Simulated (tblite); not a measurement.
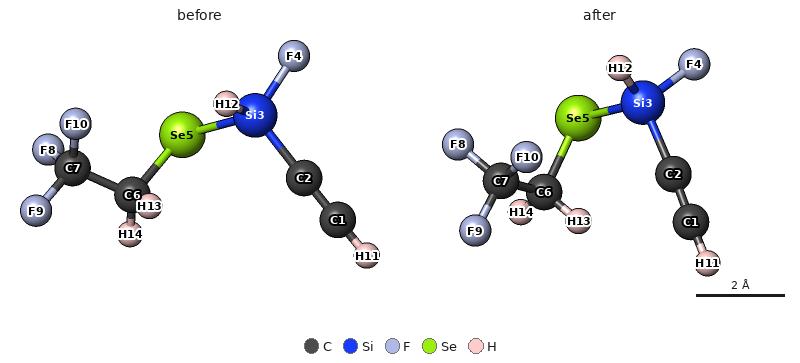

The structure of C₄H₄F₄SeSi before (left) and after (right) a relaxation, at one scale.

The picture is a ball-and-stick view, seen face on.

Computed with GFN2-xTB geometry optimisation, gas phase (tblite 0.8.0). 

**Summarise the run.**

Over 170 geometry steps the energy falls by 0.573 eV. The largest move after the best rigid fit is that of H11, 1.54 Å. Largest moves by element: H 1.54 Å, F 1.48 Å, C 1.17 Å, Se 0.56 Å, Si 0.44 Å. Near-neighbour distances that change, for instance: Si3–F4 1.692 → 1.604 Å, C7–F8 1.384 → 1.336 Å, C7–F9 1.392 → 1.344 Å, C7–F10 1.379 → 1.346 Å. Bond angles that change, for instance: Si3–Se5–C6 107.5° → 98.2°, Se5–Si3–H12 106.5° → 114.5°, F4–Si3–Se5 110.6° → 104.2°. Among other motions, groups turn about Se5–C6 by about 45°, Si3–Se5 by about 35°.

Time and hardware: the GFN2-xTB geometry optimisation behind this (14 atoms in its input) took 2.4 s on one thread of Arm Neoverse N1, with a peak memory of 0.18 GiB. The host was shared, so the time is rough.
